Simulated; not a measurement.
# Phonon dispersion of BaZrSe₃

BaZrSe₃ in the cubic space group Pm3̄m, a = 5.199 Å. The plot shows phonons computed with PBEsol from force constants that density-functional perturbation theory gave on 2 × 2 × 2 wavevectors (a plane-wave cutoff of 420 eV and 8 × 8 × 8 k-points), at the computed lattice constants.

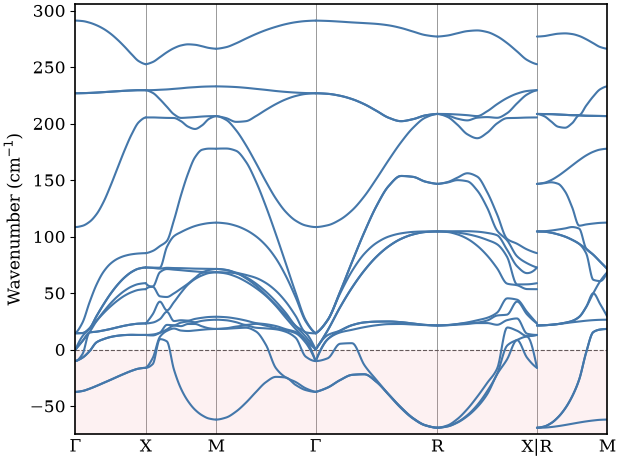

What lies below zero in the plot are imaginary frequencies. Five branches dip below zero; the softest mode has 69.2i cm⁻¹, at R. A static lattice of this kind isn't a minimum of the energy with PBEsol: displacing the atoms along the softest mode lowers it. In it Se has 100 % of the kinetic energy. Interpolated over the whole Brillouin zone, roughly 13 % of the modes are imaginary. Whether the structure survives at higher temperature isn't settled by this: that takes anharmonic calculations.

This is a hypothetical crystal: its structure was drawn up for calculations, not measured.

Cost of the run (DFPT phonons, PBEsol, BaZrSe3, 5 atoms, k-mesh 8×8×8, cutoff 420 eV, q-mesh 2×2×2): 8.2 min of wall time on 4 threads of Arm Neoverse V2, shared host.
